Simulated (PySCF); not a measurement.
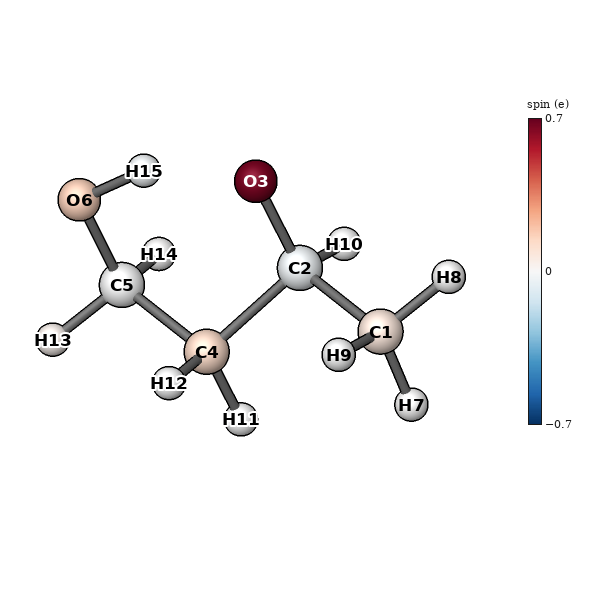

Atoms are coloured by their Mulliken spin populations. The species is neutral and a spin doublet. The geometry was computed by an optimisation with GFN2-xTB. No frequency run is at hand to confirm it as a minimum. Method: UKS B3LYP, pcH-1 on C H O, non-relativistic (PySCF 2.14.0).

List the Mulliken spin populations.

```json
{"atom": "C1", "value (e)": "0.08"}
{"atom": "C2", "value (e)": "−0.03"}
{"atom": "O3", "value (e)": "0.66"}
{"atom": "C4", "value (e)": "0.13"}
{"atom": "C5", "value (e)": "0.00"}
{"atom": "O6", "value (e)": "0.16"}
{"atom": "H7", "value (e)": "0.00"}
{"atom": "H8", "value (e)": "0.01"}
{"atom": "H9", "value (e)": "0.00"}
{"atom": "H10", "value (e)": "0.00"}
{"atom": "H11", "value (e)": "0.00"}
{"atom": "H12", "value (e)": "0.00"}
{"atom": "H13", "value (e)": "0.03"}
{"atom": "H14", "value (e)": "0.00"}
{"atom": "H15", "value (e)": "−0.02"}
```

The run warned: orbitally degenerate or nearly so: second-order g, spin-orbit hyperfine and D do not apply.

Mulliken values depend strongly on the basis set.

Timing: the PySCF run behind this (15 atoms in its input) took 48 s of wall time on one thread of Arm Neoverse V1, with a peak memory of 0.96 GiB. The host was shared, so the time is rough.
